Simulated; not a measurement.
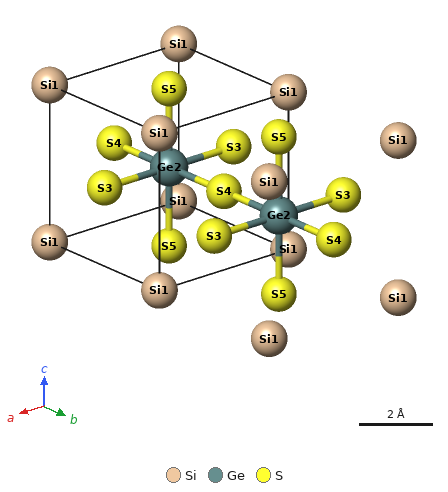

*The input geometry (ball-and-stick view of the cell of the calculation, repeated 1 × 2 × 1, seen at an oblique angle; atoms are numbered from 1 in the order of the input). An atom can appear more than once, as a periodic image.*

## Run report: GeSiS3, single-point calculation

System: GeSiS3 (5 atoms in the cell).
Method: DFT, revPBE, plane waves, PAW, no spin polarisation.

The structure was made by a generator, so it may or may not be a known phase. Figures and captions count atoms from 1; the log counts them from 0 in places.

**The input**
```yaml
crystal:
  lattice:
    - [4.6948947487, 0.0, 0.0]
    - [0.0, 4.6948947487, 0.0]
    - [0.0, 0.0, 4.6948947487]
  atoms:
    - { symbol: Si, position: [0.0, 0.0, 0.0] }
    - { symbol: Ge, position: [0.5, 0.5, 0.5] }
    - { symbol: S, position: [0.0, 0.5, 0.5] }
    - { symbol: S, position: [0.5, 0.0, 0.5] }
    - { symbol: S, position: [0.5, 0.5, 0.0] }
kpoints:
  mp_grid: { grid: [8, 8, 8] }
hamiltonian:
  xc: revpbe
scf:
  occupations: { method: methfessel_paxton, width: 0.1 }
  mixing: { algorithm: msr1, beta: 0.7, ndim: 4 }
output:
  forces: true
  eigenvalues: true
  stress: true
```

Run on 1 thread of Intel Xeon @ 2.50GHz (Skylake/Cascade Lake), 189 GiB of memory available, shared host.

Launch command:
```bash
dft run input.yaml --threads 1 --pin off --max-ram 2560MiB --backend cpu --events-out ev --progress --plain --runs-dir out
```

**Output**
```
Engine: dft, x86_64-unknown-linux-gnu
Pseudopotentials: kind: paw
Pseudopotential: Si, paw, valence charge 4, recommended cutoff 420 eV (normal), Si.paw
Pseudopotential: Ge, paw, valence charge 14, recommended cutoff 420 eV (normal), Ge.paw
Pseudopotential: S, paw, valence charge 6, recommended cutoff 420 eV (normal), S.paw
Functional definition: revPBE
  parameter kappa = 1.245
  parameter beta = 0.06672455060314922
  exchange = pbe_x(kappa = kappa, mu = beta*pi^2/3)
  correlation = pbe_c(beta = beta)
Crystal: 5 atoms, lattice volume = 103.485 Å³
Basis set: ecut = 420 eV, 2007 PW (Γ), exchange–correlation on 64×64×64 points (8 copies of the dense FFT grid, shifted against one another)
Bands: 23, of which v1, the nominal top of the filled ones, is band 18 counted from 1 (17 counted from 0)
Symmetry: 48 space group operations
Space group: Pm-3m (ITA 221), of the structure as read, at distance tolerance 4.7e-5 Å
k-points: 35 of 512
Non-local potential: Si, projectors of the file, l = 0: 2, l = 1: 2, l = 2: 2
Non-local potential: Ge, projectors of the file, l = 0: 2, l = 1: 2, l = 2: 3, l = 3: 1
Non-local potential: S, projectors of the file, l = 0: 2, l = 1: 2, l = 2: 2
PAW form: soft (Blöchl's): semilocal exchange-correlation on the pseudo side does not see the compensation charge
PAW frozen core: Si, regenerated for the run's functional, and the local potential with it (the file was generated under x = pbe(κ = 0.804, μ = 0.2195149727645171), c = pbe(β = 0.06672455060314922))
PAW frozen core: Ge, regenerated for the run's functional, and the local potential with it (the file was generated under x = pbe(κ = 0.804, μ = 0.2195149727645171), c = pbe(β = 0.06672455060314922))
PAW frozen core: S, regenerated for the run's functional, and the local potential with it (the file was generated under x = pbe(κ = 0.804, μ = 0.2195149727645171), c = pbe(β = 0.06672455060314922))
PAW one-centre angular grid: Si, 110 points (default); XC on 64 Gauss nodes
PAW one-centre angular grid: Ge, 590 points (default); XC on 64 Gauss nodes
PAW one-centre angular grid: S, 110 points (default); XC on 64 Gauss nodes
Initial density: superposition of atomic densities (neutral atoms: chi_scale 0, normalization atom), corrected by the library's trained network
Initial wavefunctions: pseudopotential atomic-orbital guess
Functional: x = revpbe(κ = 1.245, μ = 0.2195149727645171), c = pbe(β = 0.06672455060314922)
SCF iter   1: F=—  HF=-7647.613992 eV  |F-HF|=—  |Δ(HF+E_count)|=         —  Δρ=2.36e-3  dr2=5.89e-3  ethr=1.77e-3  ⟨swp⟩=6.0  Hψ=3934  notcnv=0
preconditioner: auto → Kerker (q_TF=auto, 2.288 Å⁻¹)  [metal: Δε(μ)=0.029 eV  Ē_g=7.830 eV  σ=0.100 eV  W_gap=0.24  n_scr=18 (ndim 4)  ℏωp=18.6 eV  f_vac=0.000  D(μ)=6.04/eV (n_scr^D=56)]
SCF iter   2: F=—  HF=-7647.614106 eV  |F-HF|=—  |Δ(HF+E_count)|=   1.14e-4  S|Δr|=    0.00e0  Δρ=1.12e-3  dr2=1.75e-3  ethr=1.64e-5  ⟨swp⟩=2.0  Hψ=1709  notcnv=0
SCF iter   3: F=—  HF=-7647.613929 eV  |F-HF|=—  |Δ(HF+E_count)|=   1.78e-4  S|Δr|=    0.00e0  Δρ=5.09e-4  dr2=2.78e-4  ethr=4.87e-6  ⟨swp⟩=2.2  Hψ=1185  notcnv=0
SCF iter   4: F=—  HF=-7647.613921 eV  |F-HF|=—  |Δ(HF+E_count)|=   7.96e-6  S|Δr|=    0.00e0  Δρ=2.66e-4  dr2=7.93e-5  ethr=7.73e-7  ⟨swp⟩=2.9  Hψ=1407  notcnv=0
SCF iter   5: F=—  HF=-7647.614382 eV  |F-HF|=—  |Δ(HF+E_count)|=   4.62e-4  S|Δr|=    0.00e0  Δρ=6.36e-5  dr2=4.63e-6  ethr=2.20e-7  ⟨swp⟩=2.2  Hψ=1171  notcnv=0
SCF iter   6: F=—  HF=-7647.614383 eV  |F-HF|=—  |Δ(HF+E_count)|=   1.05e-6  S|Δr|=    0.00e0  Δρ=1.68e-5  dr2=4.45e-7  ethr=1.29e-8  ⟨swp⟩=2.0  Hψ=1414  notcnv=0
SCF iter   7: F=-7647.614384 eV  HF=-7647.614384 eV  |F-HF|=1.29e-9  |Δ(HF+E_count)|=   2.70e-7  S|Δr|=    0.00e0  Δρ=5.15e-6  dr2=4.66e-8  ethr=2.78e-10  ⟨swp⟩=5.9  Hψ=3196  notcnv=0
SCF 1 converged in 7 iterations: F = -7647.614384 eV  dr2 = 4.66e-8
  greatest PAW one-centre occupation: 0.999 electrons in one spin orbital (limit 2), on the Ge atom at site 1 (counted from 0), in its partial waves of l = 2
```

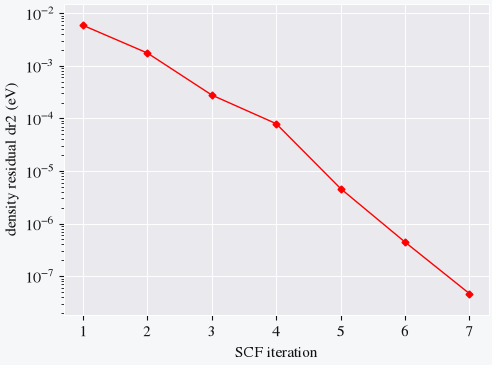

*Convergence of the self-consistent field: density residual dr2 against the SCF iteration.*

The residual falls at every step.

```
SCF converged after 7 iterations
Stability not checked: this state was not tested for a lower state beside it, because cold or Methfessel-Paxton smearing, or corrected tetrahedra, fill the levels in a way that the test cannot read (fill_not_monotonic; see scf.lower_state_search)
Free energy (F): -7647.614384 eV
Harris-Foulkes:  -7647.614384 eV  (|F-HF|=1.29e-9)
Internal energy: -7647.608829 eV  (E = F + TS)
E sigma→0 (E₀):  -7647.612995 eV
Entropy (-TS):   -0.005555 eV (-1.111 meV/atom)
Fermi energy:    6.375253 eV
--- Per-component energies (eV) ---
  E_band       = -167.161361
  E_kinetic    = 461.808499
  E_local      = -3435.105007  (includes V_loc(G=0)·N_el)
  E_nonlocal   = 529.498245
  E_hartree    = 1485.370294
  E_xc         = -418.055597
  E_vxc        = -367.220360  (∫ρ·V_xc dr)
  E_paw        = -4345.055471  (= ΣΔE_a)
  E_vpaw       = -326.887708  (= ΣTr[D̂ρ^β])
  E_aug_tail   = 0.000307  (compensation charges beyond the density's cutoff)
  E_ewald      = -1925.838042
  E_core_change = -0.232057  (= ΣΔE_core)
  E_smearing   = -0.005555  (= −TS)
  E_closure    = 0.000000  (closes the sum)
  Σ components = -7647.614384   (vs F -7647.614384, Δ=0.00e0)
--- Forces (eV/Å), atoms counted from 1 ---
  atom   1  Si    -0.00000000    -0.00000000    -0.00000000
  atom   2  Ge     0.00000000    -0.00000000     0.00000000
  atom   3  S      0.00000000     0.00000000     0.00000000
  atom   4  S      0.00000000     0.00000000     0.00000000
  atom   5  S      0.00000000     0.00000000    -0.00000000
  max |Σ_I F_I| component: 9.26e-29 eV/Å
--- Stress (GPa, compression-positive) ---
        1.273006       0.000000       0.000000
        0.000000       1.273006       0.000000
        0.000000       0.000000       1.273006
  P = ⅓ Tr σ = 1.2730 GPa (12.730 kbar)
--- Band table (eV; the first three rows and the last of 35) ---
  k-point 0: bands = ["-18.7235", "-18.7235", "-18.6539", "-18.6539", "-18.6539", "-8.5525", "-5.0411", "-5.0411", "-0.3651", "0.2427", "0.2427", "0.2427", "2.7784", "4.8377", "4.8377", "4.8377", "5.3097", "5.3097", "5.3097", "9.1107", "9.1107", "9.1107", "11.4765"]
  k-point 1: bands = ["-18.7235", "-18.7225", "-18.6539", "-18.6539", "-18.6539", "-8.4835", "-5.2117", "-5.0351", "-0.6762", "0.2907", "0.2907", "0.6704", "2.6865", "4.7445", "4.7445", "5.2013", "5.2477", "5.2477", "5.2642", "8.7682", "8.9552", "8.9552", "11.5625"]
  k-point 2: bands = ["-18.7235", "-18.7201", "-18.6541", "-18.6541", "-18.6538", "-8.2892", "-5.6434", "-5.0206", "-0.8385", "0.4169", "0.4169", "0.7101", "3.1509", "4.3967", "4.3967", "4.9624", "5.2599", "5.2599", "6.1885", "7.9877", "8.6259", "8.6259", "11.8102"]
  k-point 34: bands = ["-18.7131", "-18.7131", "-18.6548", "-18.6548", "-18.6548", "-6.1550", "-6.1550", "-6.1550", "-4.5959", "-0.1991", "1.8621", "1.8621", "1.8621", "5.0965", "5.0965", "6.7576", "6.7576", "6.7576", "8.9171", "8.9171", "8.9171", "9.1895", "9.1895"]
```

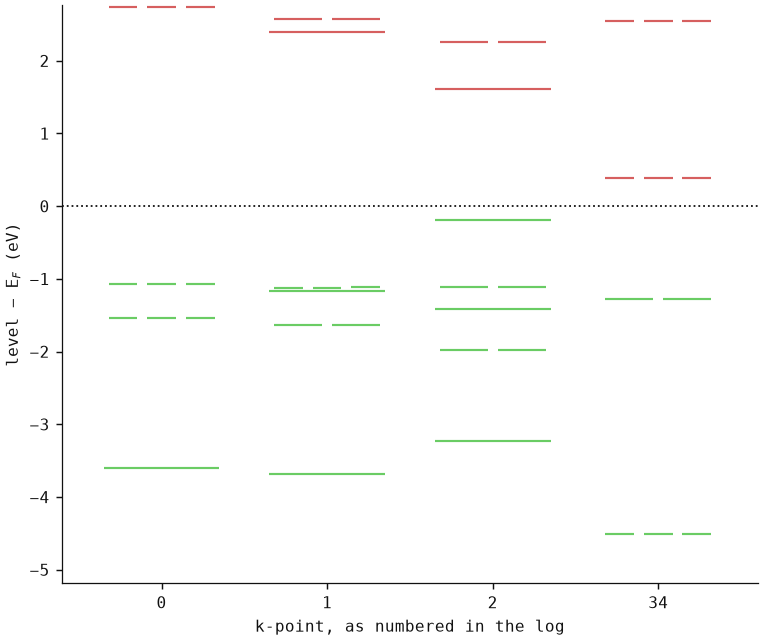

*Kohn–Sham levels near the Fermi level (dotted) at the few k-points that the log prints; levels within 0.02 eV of each other stand side by side.*

The system is metallic on the full mesh.

**Summary**

```json
{"quantity": "outcome", "value": "converged"}
{"quantity": "space group (tolerance 0.01 Å)", "value": "Pm-3m (221)"}
{"quantity": "electrons treated", "value": "36"}
{"quantity": "free energy", "value": "−7647.6144 eV"}
{"quantity": "Fermi energy", "value": "6.375 eV"}
{"quantity": "gap on the k-point mesh", "value": "none (metallic)"}
{"quantity": "pressure", "value": "1.27 GPa"}
{"quantity": "largest force (length of the vector)", "value": "under 0.001 eV/Å"}
{"quantity": "wall time", "value": "10 s"}
{"quantity": "peak memory", "value": "0.4 GiB"}
```

Settings chosen away from the usual ones: scf.occupations.method set to methfessel_paxton (from gaussian); scf.mixing.algorithm set to msr1; scf.mixing.beta set to 0.7; scf.mixing.ndim set to 4; hamiltonian.xc set to revpbe (from pbe); basis.ecutwfc removed.
